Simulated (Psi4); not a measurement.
# CH4O2Zn: property calculation

CH4O2Zn, computed with PBE0/def2-TZVPP, RKS, dispersion D4 (Psi4 1.11).

The geometry was optimised with PBE0/def2-TZVP.

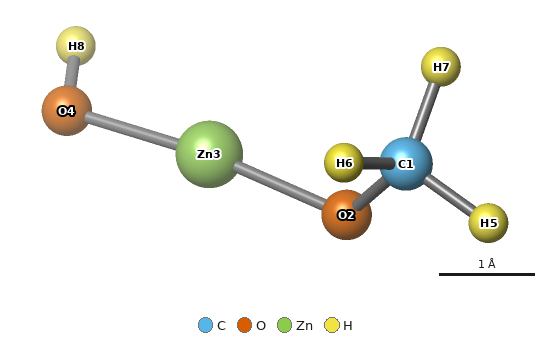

*The structure as given in the input (ball-and-stick view, seen at a tilt; atoms are numbered from 1 in the order of the input). Sticks mark near contacts.*

Bond lengths as drawn: C–H 1.10 Å, C–O 1.40 Å, H–O 0.96 Å and O–Zn 1.76 to 1.77 Å.

### The input (job.inp)
```
memory 5.5 GB

molecule molecule1 {
  C
  O 1 1.40074
  Zn 2 1.762665 1 125.92538
  O 3 1.765728 1 160.70557 2 168.48929
  H 1 1.095526 2 108.43846 3 179.65973
  H 1 1.098363 5 107.35287 2 122.23828
  H 1 1.098538 5 107.3245 6 115.56786
  H 4 0.958743 3 114.91863 1 95.40693
  units angstrom
  symmetry c1
}

set reference rks
set scf_type df
set dft_radial_points 99
set dft_spherical_points 590

e, wfn = energy("pbe0-d4/def2-TZVPP", return_wfn=True)
oeprop(wfn, "DIPOLE", "MULLIKEN_CHARGES", "LOWDIN_CHARGES", "WIBERG_LOWDIN_INDICES", title="PBE0-D4")
print_variables()
```

Command:
```bash
psi4 -n 2 job.inp job.out
```

### Output
```
Psi4 1.11 release

   => Loading Basis Set <=

    Name: DEF2-TZVPP
    Role: ORBITAL
    Keyword: BASIS

   => PBE0-D4(BJ,EEQ)ATM: Empirical Dispersion <=

        a1 =       0.400856
        a2 =       5.029288
       alp =      16.000000
        s6 =       1.000000
        s8 =       1.200655
        s9 =       1.000000
        ga =       3.000000
        gc =       2.000000
        wf =       6.000000

         ---------------------------------------------------------
                                   SCF
                              RKS Reference
                        2 Threads,   5245 MiB Core
         ---------------------------------------------------------

  ==> Geometry <==

    Molecular point group: c1
    Full point group: C1

    Geometry (in Angstrom), charge = 0, multiplicity = 1:

       Center              X                  Y                   Z               Mass
    ------------   -----------------  -----------------  -----------------  -----------------
         C            0.010144340978     1.237843878832    -2.126202827737    12.000000000000
         O            0.010144340978     1.237843878832    -0.725462827737    15.994914619570
         ZN           0.010144340978    -0.189530190815     0.308747580025    63.929142010000
         O           -0.106281057546    -1.525540779963     1.457362486008    15.994914619570
         H            0.003972232545     2.277111537913    -2.472702257090     1.007825032230
         H           -0.873695785788     0.744929125849    -2.553125486281     1.007825032230
         H            0.900484892142     0.756070903197    -2.552787216044     1.007825032230
         H            0.730727453310    -1.928521362185     1.694452222514     1.007825032230

  Running in c1 symmetry.

  Rotational constants: A =      1.45167  B =      0.08010  C =      0.07752 [cm^-1]
  Rotational constants: A =  43519.83558  B =   2401.47692  C =   2323.84972 [MHz]
  Nuclear repulsion =  256.932530878203409

  Charge       = 0
  Multiplicity = 1
  Electrons    = 56
  Nalpha       = 28
  Nbeta        = 28

  ==> Algorithm <==

  SCF Algorithm Type is DF.
  DIIS enabled.
  MOM disabled.
  Fractional occupation disabled.
  Guess Type is SAD.
  Energy threshold   = 1.00e-06
  Density threshold  = 1.00e-06
  Integral threshold = 1.00e-12

  ==> Primary Basis <==

  Basis Set: DEF2-TZVPP
    Blend: DEF2-TZVPP
    Number of shells: 75
    Number of basis functions: 213
    Number of Cartesian functions: 248
    Spherical Harmonics?: true
    Max angular momentum: 4

  ==> DFT Potential <==

   => LibXC <=

    Version 7.1.2

   => Composite Functional: PBE0-D4BJEEQATM <=

    PBE0-d4bjeeqatm Hyb-GGA Exchange-Correlation Functional

    Deriv               =              1
    GGA                 =           TRUE
    Meta                =          FALSE

    Exchange Hybrid     =           TRUE
    MP2 Hybrid          =          FALSE

   => Exchange Functionals <=

    0.7500   Perdew, Burke & Ernzerhof

   => Exact (HF) Exchange <=

    0.2500               HF

   => Correlation Functionals <=

    1.0000   Perdew, Burke & Ernzerhof

   => LibXC Density Thresholds  <==

    XC_HYB_GGA_XC_PBEH:  1.00E-15

   => Molecular Quadrature <=

    Radial Scheme          =       TREUTLER
    Pruning Scheme         =           NONE
    Nuclear Scheme         =       TREUTLER

    Blocking Scheme        =         OCTREE
    BS radius alpha        =              1
    Pruning alpha          =              1
    Radial Points          =             99
    Spherical Points       =            590
    Total Points           =         446598
    Total Blocks           =           3247
    Max Points             =            256
    Max Functions          =            204
    Weights Tolerance      =       1.00E-15

   => Loading Basis Set <=

    Name: (DEF2-TZVPP AUX)
    Role: JKFIT
    Keyword: DF_BASIS_SCF

  ==> Integral Setup <==

  DFHelper Memory: AOs need 0.186 GiB; user supplied 2.240 GiB.
  SCF_SUBTYPE=INCORE selected. In-core MEM_DF algorithm will be used.
  Using in-core AOs.

  ==> MemDFJK: Density-Fitted J/K Matrices <==

    J tasked:                   Yes
    K tasked:                   Yes
    wK tasked:                   No
    Memory [MiB]:              2293
    Algorithm:                 Core
    Schwarz Cutoff:           1E-12
    Mask sparsity (%):      11.1750
    Fitting Condition:        1E-10

   => Auxiliary Basis Set <=

  Basis Set: (DEF2-TZVPP AUX)
    Blend: DEF2-UNIVERSAL-JKFIT
    Number of shells: 157
    Number of basis functions: 565
    Number of Cartesian functions: 732
    Spherical Harmonics?: true
    Max angular momentum: 6

  Cached 100.0% of DFT collocation blocks in 1.602 [GiB].

  Minimum eigenvalue in the overlap matrix is 5.6353763498E-04.
  Reciprocal condition number of the overlap matrix is 7.5187184592E-05.
    Using symmetric orthogonalization.

  ==> Pre-Iterations <==

  SCF Guess: Superposition of Atomic Densities via on-the-fly atomic UHF (no occupation information).

   -------------------------
    Irrep   Nso     Nmo
   -------------------------
     A        213     213
   -------------------------
    Total     213     213
   -------------------------

  ==> Iterations <==

                           Total Energy        Delta E     RMS |[F,P]|

   @DF-RKS iter SAD: -1966.63752197222766   -1.96664e+03   0.00000e+00
   @DF-RKS iter   1: -1967.43336100824968   -7.95839e-01   1.92591e-02 DIIS/ADIIS
   @DF-RKS iter   2: -1921.73991423624352    4.56934e+01   4.37027e-02 DIIS/ADIIS
   @DF-RKS iter   3: -1969.29115975706532   -4.75512e+01   5.69474e-03 DIIS/ADIIS
   @DF-RKS iter   4: -1969.58815368787532   -2.96994e-01   4.95895e-03 DIIS/ADIIS
   @DF-RKS iter   5: -1969.95889921658295   -3.70746e-01   1.57871e-03 DIIS/ADIIS
   @DF-RKS iter   6: -1969.99512150300666   -3.62223e-02   5.27877e-04 DIIS/ADIIS
   @DF-RKS iter   7: -1969.99951033784646   -4.38883e-03   9.06054e-05 DIIS
   @DF-RKS iter   8: -1969.99966917582037   -1.58838e-04   2.09099e-05 DIIS
   @DF-RKS iter   9: -1969.99967527552099   -6.09970e-06   5.29631e-06 DIIS
   @DF-RKS iter  10: -1969.99967555705939   -2.81538e-07   3.81490e-06 DIIS
   @DF-RKS iter  11: -1969.99967579027089   -2.33211e-07   4.52987e-07 DIIS
  Energy and wave function converged.

  ==> Post-Iterations <==

   Electrons on quadrature grid:
      Ntotal   =   56.0000004687 ; deviation = 4.687e-07

    Orbital Energies [Eh]
    ---------------------

    Doubly Occupied:

       1A   -347.622992     2A    -42.364828     3A    -37.306570
       4A    -37.306470     5A    -37.302076     6A    -19.188373
       7A    -19.185732     8A    -10.254569     9A     -4.911924
      10A     -3.289134    11A     -3.288928    12A     -3.282427
      13A     -1.003064    14A     -0.983978    15A     -0.683454
      16A     -0.566287    17A     -0.548689    18A     -0.547014
      19A     -0.543112    20A     -0.543095    21A     -0.462147
      22A     -0.448513    23A     -0.441028    24A     -0.427335
      25A     -0.341937    26A     -0.312933    27A     -0.290150
      28A     -0.275516

    Virtual:

      29A     -0.036995    30A      0.010295    31A      0.012449
      32A      0.058774    33A      0.085876    34A      0.127289
      35A      0.137689    36A      0.143356    37A      0.163499
      38A      0.182855    39A      0.198969    40A      0.205860
      41A      0.229099    42A      0.250440    43A      0.255001
      44A      0.279157    45A      0.343943    46A      0.362058
      47A      0.382047    48A      0.418083    49A      0.441435
      50A      0.457798    51A      0.466847    52A      0.483223
      53A      0.497760    54A      0.530516    55A      0.563754
      56A      0.577137    57A      0.587386    58A      0.609262
      59A      0.639953    60A      0.690915    61A      0.704830
      62A      0.746694    63A      0.793887    64A      0.797518
      65A      0.891904    66A      0.926932    67A      0.953102
      68A      0.972562    69A      0.991881    70A      1.037362
      71A      1.053541    72A      1.098051    73A      1.121621
      74A      1.151226    75A      1.186380    76A      1.193539
      77A      1.244998    78A      1.258971    79A      1.273885
      80A      1.302489    81A      1.413763    82A      1.433998
      83A      1.440430    84A      1.482268    85A      1.525879
      86A      1.664487    87A      1.678244    88A      1.706926
      89A      1.745012    90A      1.795419    91A      1.853050
      92A      1.919056    93A      1.934940    94A      1.955975
      95A      2.076779    96A      2.118903    97A      2.152754
      98A      2.181970    99A      2.334013   100A      2.364048
     101A      2.390460   102A      2.532741   103A      2.544619
     104A      2.630277   105A      2.645554   106A      2.670935
     107A      2.750854   108A      2.772914   109A      2.808508
     110A      2.837371   111A      2.877095   112A      2.900329
     113A      2.914614   114A      2.931393   115A      3.021756
     116A      3.073800   117A      3.106327   118A      3.145157
     119A      3.254430   120A      3.289053   121A      3.326915
     122A      3.334829   123A      3.363471   124A      3.413825
     125A      3.424644   126A      3.487425   127A      3.584016
     128A      3.608573   129A      3.614043   130A      3.657451
     131A      3.703519   132A      3.756574   133A      3.772928
     134A      3.821936   135A      3.855982   136A      3.857898
     137A      3.860750   138A      3.867805   139A      3.890476
     140A      3.958553   141A      3.998195   142A      4.035812
     143A      4.040594   144A      4.114361   145A      4.159147
     146A      4.192155   147A      4.210768   148A      4.225392
     149A      4.256673   150A      4.319153   151A      4.359714
     152A      4.497184   153A      4.514162   154A      4.524029
     155A      4.776111   156A      4.794423   157A      4.811350
     158A      4.856969   159A      4.908765   160A      4.920044
     161A      4.949447   162A      4.958631   163A      4.993721
     164A      5.026528   165A      5.116830   166A      5.244121
     167A      5.257646   168A      5.277349   169A      5.303811
     170A      5.321414   171A      5.354405   172A      5.409533
     173A      5.472913   174A      5.496945   175A      5.545497
     176A      5.586688   177A      5.674310   178A      5.750583
     179A      6.013662   180A      6.033416   181A      6.113296
     182A      6.409576   183A      6.457796   184A      6.470736
     185A      6.555973   186A      6.603563   187A      6.661299
     188A      6.676137   189A      6.872793   190A      6.901494
     191A      7.074146   192A      7.161586   193A      7.252952
     194A      7.378678   195A     14.243241   196A     14.243242
     197A     14.248214   198A     14.248228   199A     14.251241
     200A     14.251258   201A     14.259798   202A     14.260635
     203A     14.309620   204A     15.015459   205A     15.015515
     206A     15.025795   207A     15.026498   208A     15.085168
     209A     15.094466   210A     15.271633   211A     23.581930
     212A     43.587054   213A     43.860605

    Final Occupation by Irrep:
              A
    DOCC [    28 ]
    NA   [    28 ]
    NB   [    28 ]

  @DF-RKS Final Energy: -1969.99967579027089

   => Energetics <=

    Nuclear Repulsion Energy =            256.9325308782034085
    One-Electron Energy =               -3255.9867739296696527
    Two-Electron Energy =                1100.7648644014752790
    DFT Exchange-Correlation Energy =     -71.7070079144679227
    Empirical Dispersion Energy =          -0.0032892258120218
    VV10 Nonlocal Energy =                  0.0000000000000000
    Total Energy =                      -1969.9996757902708850

Computation Completed

Properties will be evaluated at   0.000000,   0.000000,   0.000000 [a0]

Properties computed using the SCF density matrix

 Multipole Moments:

 ------------------------------------------------------------------------------------
     Multipole            Electronic (a.u.)      Nuclear  (a.u.)        Total (a.u.)
 ------------------------------------------------------------------------------------

 L = 1.  Multiply by 2.5417464519 to convert [e a0] to [Debye]
 Dipole X            :         -0.1588788            0.6757497            0.5168708
 Dipole Y            :         -2.6976143            2.4361830           -0.2614313
 Dipole Z            :          6.3181213           -6.6589320           -0.3408106
 Magnitude           :                                                    0.6720518

 ------------------------------------------------------------------------------------

	total time  =         14 seconds =       0.23 minutes

Properties will be evaluated at   0.000000,   0.000000,   0.000000 [a0]

Properties computed using the PBE0-D4 density matrix

 Multipole Moments:

 ------------------------------------------------------------------------------------
     Multipole            Electronic (a.u.)      Nuclear  (a.u.)        Total (a.u.)
 ------------------------------------------------------------------------------------

 L = 1.  Multiply by 2.5417464519 to convert [e a0] to [Debye]
 Dipole X            :         -0.1588788            0.6757497            0.5168708
 Dipole Y            :         -2.6976143            2.4361830           -0.2614313
 Dipole Z            :          6.3181213           -6.6589320           -0.3408106
 Magnitude           :                                                    0.6720518

 ------------------------------------------------------------------------------------
  Mulliken Charges: (a.u.)
   Center  Symbol    Alpha    Beta     Spin     Total
       1     C     3.03818  3.03818  0.00000 -0.07637
       2     O     4.23538  4.23538  0.00000 -0.47076
       3    ZN    14.70082 14.70082  0.00000  0.59835
       4     O     4.25214  4.25214  0.00000 -0.50429
       5     H     0.45606  0.45606  0.00000  0.08789
       6     H     0.45844  0.45844  0.00000  0.08312
       7     H     0.45950  0.45950  0.00000  0.08100
       8     H     0.39947  0.39947  0.00000  0.20106

   Total alpha = 28.00000, Total beta = 28.00000, Total charge =  0.00000

  Lowdin Charges: (a.u.)
   Center  Symbol    Alpha    Beta     Spin     Total
       1     C     3.06912  3.06912  0.00000 -0.13823
       2     O     4.05810  4.05810  0.00000 -0.11621
       3    ZN    14.74655 14.74655  0.00000  0.50690
       4     O     4.03442  4.03442  0.00000 -0.06884
       5     H     0.49911  0.49911  0.00000  0.00179
       6     H     0.50259  0.50259  0.00000 -0.00517
       7     H     0.50294  0.50294  0.00000 -0.00589
       8     H     0.58717  0.58717  0.00000 -0.17435

  Total alpha = 28.00000, Total beta = 28.00000, Total charge =  0.00000

  Wiberg Bond Indices using Orthogonal Lowdin Orbitals:

  Irrep: 1 Size: 8 x 8

                 1                   2                   3                   4                   5

    1     0.00000000000000     1.57351581867903     0.16102395003583     0.00804433426765     0.96653423510006
    2     1.57351581867903     0.00000000000000     1.19744659464849     0.04624973251341     0.08492982510560
    3     0.16102395003583     1.19744659464849     0.00000000000000     1.27025956093288     0.01584431734627
    4     0.00804433426765     0.04624973251341     1.27025956093288     0.00000000000000     0.00121893999285
    5     0.96653423510006     0.08492982510560     0.01584431734627     0.00121893999285     0.00000000000000
    6     0.96868713438945     0.08762602154330     0.02049030050449     0.00029475226846     0.09498350695957
    7     0.96898286399406     0.08762012725058     0.02063294256894     0.00033642711583     0.09502346936132
    8     0.00120229377624     0.00631320955367     0.15626281484014     1.53272681592025     0.00029066396083

                 6                   7                   8

    1     0.96868713438945     0.96898286399406     0.00120229377624
    2     0.08762602154330     0.08762012725058     0.00631320955367
    3     0.02049030050449     0.02063294256894     0.15626281484014
    4     0.00029475226846     0.00033642711583     1.53272681592025
    5     0.09498350695957     0.09502346936132     0.00029066396083
    6     0.00000000000000     0.09275358773569     0.00005548765787
    7     0.09275358773569     0.00000000000000     0.00005413541566
    8     0.00005548765787     0.00005413541566     0.00000000000000

  Atomic Valences:

 #  #
 Irrep: 1
      1:    4.647990630242322
      2:    3.083701329294087
      3:    2.841960480877027
      4:    2.859130563011323
      5:    1.258824957826505
      6:    1.264890791058837
      7:    1.265403553442079
      8:    1.696905421124651

  Variable Map:
  ----------------------------------------------------------------------------
  "CURRENT ENERGY"                                  =>   -1969.999675790271
  "CURRENT REFERENCE ENERGY"                        =>   -1969.999675790271
  "DD SOLVATION ENERGY"                             =>       0.000000000000
  "DFT FUNCTIONAL TOTAL ENERGY"                     =>   -1969.996386564459
  "DFT TOTAL ENERGY"                                =>   -1969.999675790271
  "DFT VV10 ENERGY"                                 =>       0.000000000000
  "DFT XC ENERGY"                                   =>     -71.707007914468
  "DISPERSION CORRECTION ENERGY"                    =>      -0.003289225812
  "GRID ELECTRONS ALPHA"                            =>      28.000000234364
  "GRID ELECTRONS BETA"                             =>      28.000000234364
  "GRID ELECTRONS TOTAL"                            =>      56.000000468727
  "NUCLEAR REPULSION ENERGY"                        =>     256.932530878203
  "ONE-ELECTRON ENERGY"                             =>   -3255.986773929670
  "PBE0-D4(BJ,EEQ)ATM DISPERSION CORRECTION ENERGY" =>      -0.003289225812
  "PCM POLARIZATION ENERGY"                         =>       0.000000000000
  "PE ENERGY"                                       =>       0.000000000000
  "SCF ITERATION ENERGY"                            =>   -1969.999675790271
  "SCF ITERATIONS"                                  =>      11.000000000000
  "SCF TOTAL ENERGY"                                =>   -1969.999675790271
  "TWO-ELECTRON ENERGY"                             =>    1100.764864401475
  "XC GRID RADIAL POINTS"                           =>      99.000000000000
  "XC GRID SPHERICAL POINTS"                        =>     590.000000000000
  "XC GRID TOTAL POINTS"                            =>  446598.000000000000

  Array Variable Map:
  ----------------------------------------------------------------------------
  "CURRENT DIPOLE"                                  =>       0.516870845412 ... -0.340810606464 1 by 3
  "PBE0-D4 DIPOLE"                                  =>       0.516870845412 ... -0.340810606464 1 by 3
  "SCF DIPOLE"                                      =>       0.516870845412 ... -0.340810606464 1 by 3
  "SCF TOTAL ENERGIES"                              =>   -1966.637521972228 ... -1969.999675790271 1 by 12

    Psi4 run time: 0:00:13.89
```

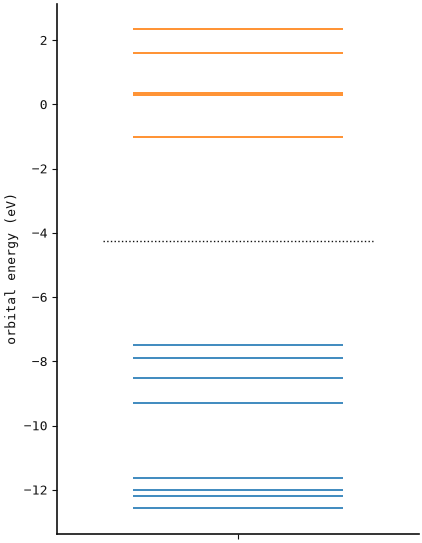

*Orbital energies near the frontier; the dotted line parts filled from empty levels, and levels within 0.02 eV of each other stand side by side.*

Highest filled −7.50 eV, lowest empty −1.01 eV, 6.49 eV apart.

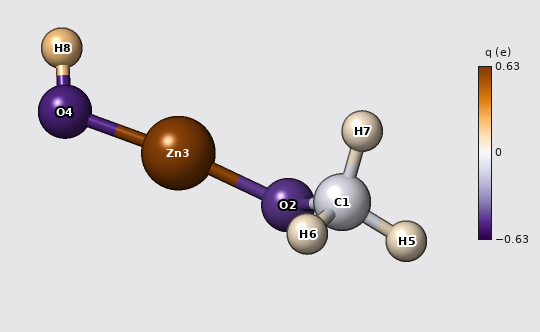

*Mulliken charges, as the colour of each atom (ball-and-stick view, seen at a tilt; atoms are numbered from 1 in the order of the input; Mulliken charges depend strongly on the basis).*

By element: C −0.08, O −0.50 to −0.47, Zn +0.60 and H +0.08 to +0.20 e.

### Summary

- outcome: converged
- total energy: −1969.999676 hartree
- dispersion energy: −0.003289 hartree
- basis functions: 213
- HOMO: −7.50 eV
- LUMO: −1.01 eV
- dipole moment: 1.71 D
- hardware: 2 threads of Intel Xeon (Sapphire Rapids), 32 GiB of memory available, shared host
- wall time: 16 s (CPU time 47 s)
- peak memory: 2.1 GiB
